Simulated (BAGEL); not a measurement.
**PBE0/cc-pVDZ (density fitting with qzvpp-jkfit) run of C2F3N (cyanotrifluoromethane)**

Aim: the energy change on altering one bond length of C2F3N (cyanotrifluoromethane) at PBE0/cc-pVDZ (density fitting with qzvpp-jkfit), from 2 runs. 

Program for the calculation: BAGEL 1.2.2.

3 further runs of the same task are left out: 2 that didn't finish, 1 set aside as unsound or not needed.

## 1. The structure to begin with

C2F3N has 6 atoms, charge 0, and is taken as a singlet. As SMILES, `N#CC(F)(F)F`. The shape is that of a PBE0-D4/def2-TZVP optimisation.

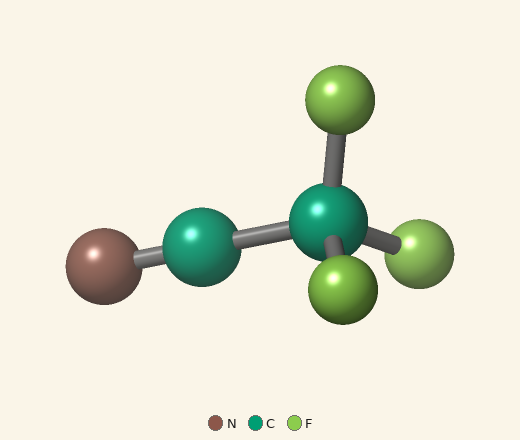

The structure, seen from a chosen angle (nitrogen brown, carbon teal, fluorine green).

## 2. A single-point energy at PBE0/cc-pVDZ (density fitting with qzvpp-jkfit)

Contents of dft.json:

```json
{ "bagel" : [

{
  "title" : "molecule",
  "basis" : "cc-pvdz.json",
  "df_basis" : "qzvpp-jkfit",
  "angstrom" : true,
  "geometry" : [
    { "atom" : "N", "xyz" : [    1.022100,   -1.705100,    0.893500 ] },
    { "atom" : "C", "xyz" : [    0.486200,   -0.810600,    0.417800 ] },
    { "atom" : "C", "xyz" : [   -0.206400,    0.345600,   -0.197200 ] },
    { "atom" : "F", "xyz" : [   -1.316000,   -0.055800,   -0.802300 ] },
    { "atom" : "F", "xyz" : [    0.581500,    0.927000,   -1.091500 ] },
    { "atom" : "F", "xyz" : [   -0.525200,    1.234800,    0.733600 ] }
  ]
},
{
  "title" : "ks",
  "xc_func" : "pbe0",
  "charge" : 0
},
{
  "title" : "print",
  "file" : "orbitals.molden",
  "orbitals" : true
}

]}
```

The basis set cc-pVDZ is read from a file made from the Basis Set Exchange's data (not shown).

Run with:

```sh
$ BAGEL_NUM_THREADS=1 BAGEL dft.json > dft.out
```

Log:

```text
* using 1 threads per process

  ===============================================================
  ===============================================================

  *** Geometry ***

  { "atom" : "N", "xyz" : [      1.931489,     -3.222172,      1.688470 ] },
  { "atom" : "C", "xyz" : [      0.918785,     -1.531812,      0.789528 ] },
  { "atom" : "C", "xyz" : [     -0.390039,      0.653089,     -0.372654 ] },
  { "atom" : "F", "xyz" : [     -2.486880,     -0.105447,     -1.516127 ] },
  { "atom" : "F", "xyz" : [      1.098876,      1.751776,     -2.062636 ] },
  { "atom" : "F", "xyz" : [     -0.992484,      2.333434,      1.386303 ] },

  Number of auxiliary basis functions:      458

  Since a DF basis is specified, we compute 2- and 3-index integrals:
    o Being stored without compression. Storage requirement is 0.026 GB

  Number of basis functions:       84
  Number of electrons      :       46

    * METHOD: MOLECULE                             0.22

  *** Kohn-Sham DFT ***

    * Removing 10858 points whose weight is below 1.00e-10
    * Grid points: 78578

  === Nuclear Repulsion ===
   232.2706488272

       - DIIS with orbital gradients will be used.

  === KS iteration (pbe0 / cc-pvdz.json) ===
      0       -381.07533505          0.12422991           0.29
      1       -210.37308522          0.16169950           0.27
      2       -282.11125601          0.17941400           0.28
      3       -397.71860550          0.11166180           0.28
      4       -402.14770753          0.11762785           0.31
      5       -401.27415991          0.11885460           0.30
      6       -414.62490185          0.11893943           0.28
      7       -215.24122868          0.17715415           0.28
      8       -423.79104117          0.08801853           0.27
      9       -413.86070312          0.10985625           0.27
     10       -412.32126613          0.11770501           0.27
     11       -401.89243658          0.11534017           0.27
     12       -413.97709408          0.11013374           0.29
     13       -299.64901027          0.27052737           0.30
     14       -412.06660815          0.11464169           0.27
     15       -428.62425777          0.04753906           0.27
     16       -429.51208189          0.03033960           0.27
     17       -429.98425135          0.01083281           0.28
     18       -430.04462490          0.00356252           0.27
     19       -430.04784496          0.00261625           0.27
     20       -430.05177955          0.00054544           0.28
     21       -430.05193015          0.00008230           0.32
     22       -430.05193341          0.00002045           0.30
     23       -430.05193372          0.00000152           0.27
     24       -430.05193372          0.00000078           0.27
     25       -430.05193372          0.00000025           0.27
     26       -430.05193372          0.00000014           0.27
     27       -430.05193372          0.00000001           0.27
     28       -430.05193372          0.00000001           0.27
    * SCF iteration converged.

    * Permanent dipole moment:
           (    0.245121,    -0.409079,     0.217700) a.u.

    * METHOD: KS                                   8.56

    * METHOD: PRINT                                0.02

  ===============================================================
```

Wall time 9 s (1 thread of Arm Neoverse V1, shared host); peak memory 0.34 GiB.

## 3. The distorted shape

Contents of calc.json:

```json
{ "bagel": [

{
  "title": "molecule",
  "basis": "cc-pvdz.json",
  "df_basis": "qzvpp-jkfit",
  "angstrom": true,
  "geometry": [
    { "atom": "N", "xyz": [       0.391786,      -2.170216,       1.608934 ] },
    { "atom": "C", "xyz": [      -0.144114,      -1.275716,       1.133234 ] },
    { "atom": "C", "xyz": [      -0.836714,      -0.119516,       0.518234 ] },
    { "atom": "F", "xyz": [      -1.946314,      -0.520916,      -0.086866 ] },
    { "atom": "F", "xyz": [       0.581500,       0.927000,      -1.091500 ] },
    { "atom": "F", "xyz": [      -1.155514,       0.769684,       1.449034 ] }
  ]
},

{
  "title": "ks",
  "xc_func": "pbe0",
  "charge": 0
},

{
  "title": "print",
  "file": "orbitals.molden",
  "orbitals": true
}

]}
```

The basis set cc-pVDZ is read from a file made from the Basis Set Exchange's data (not shown).

Run with:

```sh
$ BAGEL_NUM_THREADS=1 BAGEL calc.json > calc.out
```

Log:

```text
* using 1 threads per process

  ===============================================================
  ===============================================================

  *** Geometry ***

  { "atom" : "N", "xyz" : [      0.740368,     -4.101114,      3.040445 ] },
  { "atom" : "C", "xyz" : [     -0.272336,     -2.410754,      2.141502 ] },
  { "atom" : "C", "xyz" : [     -1.581160,     -0.225853,      0.979320 ] },
  { "atom" : "F", "xyz" : [     -3.678000,     -0.984389,     -0.164153 ] },
  { "atom" : "F", "xyz" : [      1.098876,      1.751776,     -2.062636 ] },
  { "atom" : "F", "xyz" : [     -2.183605,      1.454492,      2.738277 ] },

  Number of auxiliary basis functions:      458

  Since a DF basis is specified, we compute 2- and 3-index integrals:
    o Being stored without compression. Storage requirement is 0.026 GB

  Number of basis functions:       84
  Number of electrons      :       46

    * METHOD: MOLECULE                             0.21

  *** Kohn-Sham DFT ***

    * Removing 9666 points whose weight is below 1.00e-10
    * Grid points: 79770

  === Nuclear Repulsion ===
   205.3271894413

       - DIIS with orbital gradients will be used.

  === KS iteration (pbe0 / cc-pvdz.json) ===
      0       -386.54240854          0.13100000           0.29
      1       -220.72194087          0.16344540           0.28
      2       -285.81426037          0.17267122           0.28
      3       -402.05981227          0.09823941           0.28
      4       -416.94951209          0.10261373           0.28
      5       -417.70670916          0.09968293           0.28
      6       -417.25664447          0.10079948           0.28
      7       -231.54411536          0.19949921           0.28
      8       -428.80631865          0.04002956           0.28
      9       -418.03338380          0.06767772           0.28
     10       -429.26084561          0.02298330           0.28
     11       -429.74023492          0.01221603           0.28
     12       -429.86420856          0.00408942           0.28
     13       -429.86505108          0.00370532           0.28
     14       -429.87345853          0.00223896           0.28
     15       -429.87584422          0.00056226           0.28
     16       -429.87607286          0.00015714           0.28
     17       -429.87609403          0.00003256           0.28
     18       -429.87609082          0.00007310           0.28
     19       -429.87609488          0.00000979           0.28
     20       -429.87609494          0.00000237           0.27
     21       -429.87609495          0.00000187           0.28
     22       -429.87609495          0.00000065           0.27
     23       -429.87609495          0.00000033           0.28
     24       -429.87609495          0.00000049           0.28
     25       -429.87609495          0.00000018           0.28
     26       -429.87609495          0.00000014           0.28
     27       -429.87609495          0.00000005           0.28
     28       -429.87609495          0.00000005           0.28
     29       -429.87609495          0.00000001           0.28
    * SCF iteration converged.

    * Permanent dipole moment:
           (    0.967856,     0.273908,    -0.728402) a.u.

    * METHOD: KS                                   8.78

    * METHOD: PRINT                                0.02

  ===============================================================
```

It took 9.3 s on 1 thread of Arm Neoverse V1, shared host; peak memory 0.34 GiB.

## 4. Results

Level: PBE0/cc-pVDZ (density fitting with qzvpp-jkfit).

| quantity | value |
| --- | --- |
| first shape: total energy | -430.05193 Eh |
| first shape: dipole moment | 1.33 D |
| first shape: HOMO energy | -10.93 eV |
| first shape: LUMO energy | -0.46 eV |
| first shape: HOMO–LUMO gap | 10.46 eV |
| distorted shape: total energy | -429.87609 Eh |
| distorted shape: dipole moment | 3.16 D |
| distorted shape: HOMO energy | -9.43 eV |
| distorted shape: LUMO energy | -5.58 eV |
| distorted shape: HOMO–LUMO gap | 3.84 eV |
| energy change with the C3–F5 bond stretched from 1.326 to 2.387 Å | 4.785 eV |

One bond (distorted shape) is far stretched, which a spin-restricted single reference describes badly; a broken-symmetry solution may lie lower. With the C3–F5 bond stretched from 1.326 to 2.387 Å the energy rises by 4.78 eV (110 kcal/mol). The first shape isn't relaxed at this level, so the change isn't measured from a minimum. A restricted reference can't describe the breaking bond well at this length.
